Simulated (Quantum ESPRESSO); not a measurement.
# Band gap under strain: 1T-PbF₂ monolayer

Runs of 1T-PbF₂ monolayer, by vdW-DF-cx in Quantum ESPRESSO; each point is a run of its own. Spin–orbit coupling is left out, which changes the bands of Pb strongly.

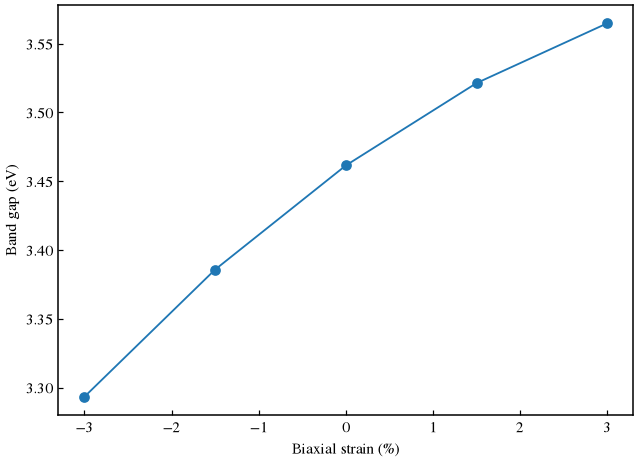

The gap is 3.46 eV in the starting cell, from which the strain counts, 3.29 eV at −3 % and 3.56 eV at +3 %. Among these cells the one at −1.5 % has the lowest energy, so the starting cell isn't quite the equilibrium of this functional. The gaps are taken between the mesh's k-points, so a finer mesh can make them a little smaller.

Values given without a source come from calculations.

Cost of the run (Quantum ESPRESSO, whole script of 5 runs, vdW-DF-cx, PbF2, k-mesh 18×18×1, cutoff 40 Ry): 26 min of wall time on 2 MPI ranks of Arm Neoverse N1, shared host.

[This study's Quantum ESPRESSO runs used version 7.5.]
